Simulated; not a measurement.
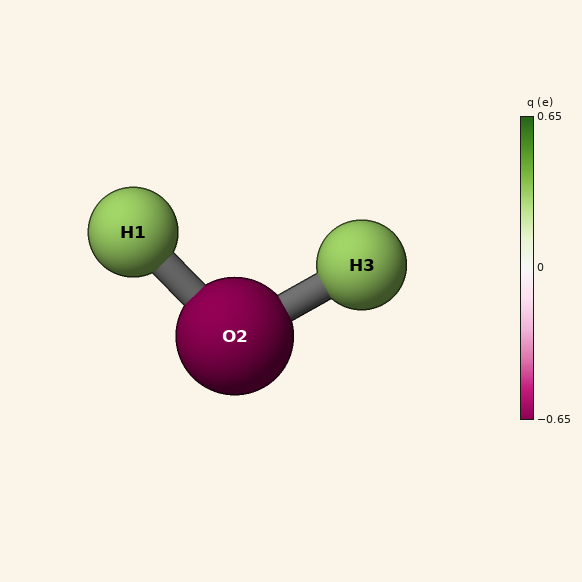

Atoms are coloured by their Mulliken charges. The geometry was computed by an optimisation with PBE0-D4/def2-TZVP. Method: RKS PBE0-D4/def2-TZVP.

Give the Mulliken charges atom by atom.

```tsv
atom	value (e)
H1	0.32
O2	−0.65
H3	0.32
```

Mulliken values depend strongly on the basis set and can even reverse the polarity of a bond.

Cost: the PBE0-D4/def2-TZVP vibrational analysis behind this (3 atoms in its input) took 1 s of wall time on 4 threads of AMD EPYC 7R13. The host was shared, so the time is rough. The program was a development build.
